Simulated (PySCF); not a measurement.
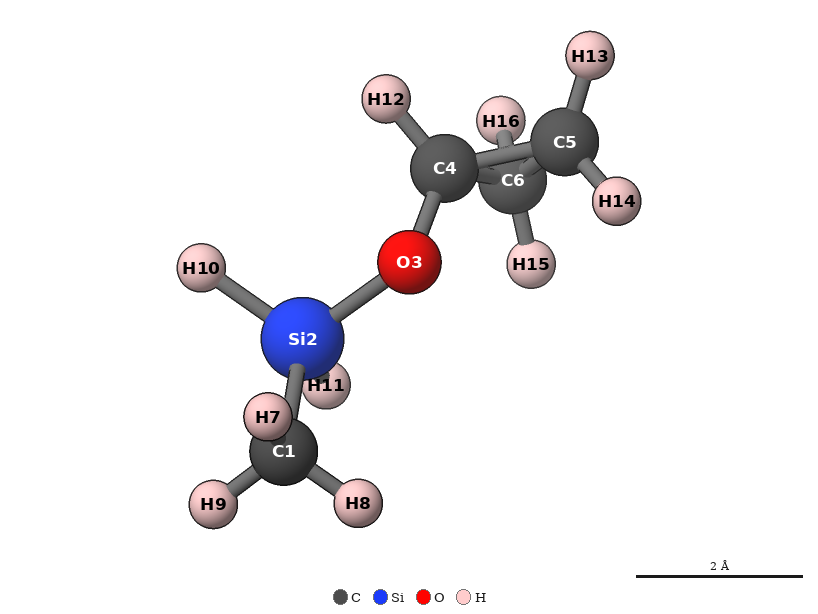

Numbered structure. The geometry was computed by an optimisation with PBE0-D3(BJ)/def2-SVP. No frequency run is at hand to confirm it as a minimum.

Estimate the angles Si2–C1–H8, Si2–C1–H9, Si2–O3–C4, O3–Si2–H10, C4–C5–C6, C4–C5–H13, C4–C6–C5, C5–C4–C6, C5–C4–H12, C5–C6–H15, C5–C6–H16, C6–C5–H14.

```tsv
angle	degrees
Si2–C1–H8	110.6
Si2–C1–H9	110.7
Si2–O3–C4	122.5
O3–Si2–H10	109.6
C4–C5–C6	60.1
C4–C5–H13	118.9
C4–C6–C5	59.4
C5–C4–C6	60.6
C5–C4–H12	117.5
C5–C6–H15	117.1
C5–C6–H16	119.1
C6–C5–H14	117.1
```

Timing: the PBE0-D3(BJ)/def2-SVP geometry optimisation behind this (16 atoms in its input) took 2.8 min of wall time on one thread (processor not recorded).
